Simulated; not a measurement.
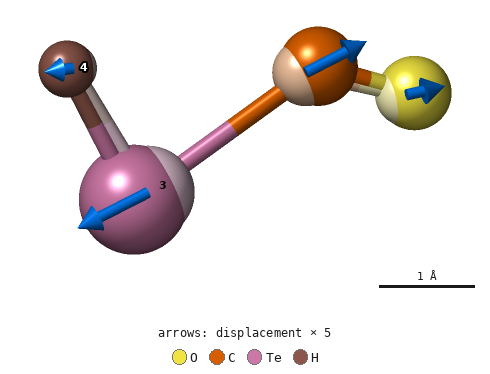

A relaxation of CHOTe (multiplicity 2). The starting structure is drawn faded, the final one solid; blue arrows show the displacements, 5 times their true length. The two geometries are superimposed by the best rigid fit.

A ball-and-stick model, seen at a tilt.

Theory: UKS PBE0-D4/def2-TZVP.

Input file:
```yaml
crystal:
  periodic: [false, false, false]
  atoms:
    - {symbol: O, position_ang: [-1.085850, 0.336300, 1.563150]}
    - {symbol: C, position_ang: [-0.304070, -0.095840, 0.806070]}
    - {symbol: Te, position_ang: [0.126360, 0.473390, -1.177600]}
    - {symbol: H, position_ang: [1.263550, -0.713860, -1.191630]}
basis:
  gaussian: {orbitals: def2-TZVP}
magnetization: {spin_polarized: true, initial_magnetization: 1}
hamiltonian: {xc: pbe0, dispersion: d4}
relax: {f_tol: 0.005, max_steps: 200}
```

Run as
```bash
dft run in.yaml --threads 2 --pin off --events-out ev --progress --plain --max-ram 4352MiB
```

### Describe the change and its energy.

Over 6 geometry steps the energy falls by 0.120 eV. Largest force component: 1.7 eV/Å at the start, 0.003 eV/Å at the end. The atom that moves furthest after the best rigid fit is Te3 (0.17 Å). Largest moves by element: Te 0.17 Å, C 0.15 Å, O 0.09 Å, H 0.06 Å. Near-neighbour distances that change, for instance: C2–Te3 2.108 → 2.421 Å, O1–C2 1.171 → 1.138 Å, Te3–H4 1.644 → 1.654 Å. Bond angles that change, for instance: C2–Te3–H4 87.4° → 84.9°.

The PBE0-D4/def2-TZVP relaxation behind this (4 atoms in its input) took 22 s of wall time on 2 threads of Arm Neoverse V2. The host was shared, and the program was a development build.
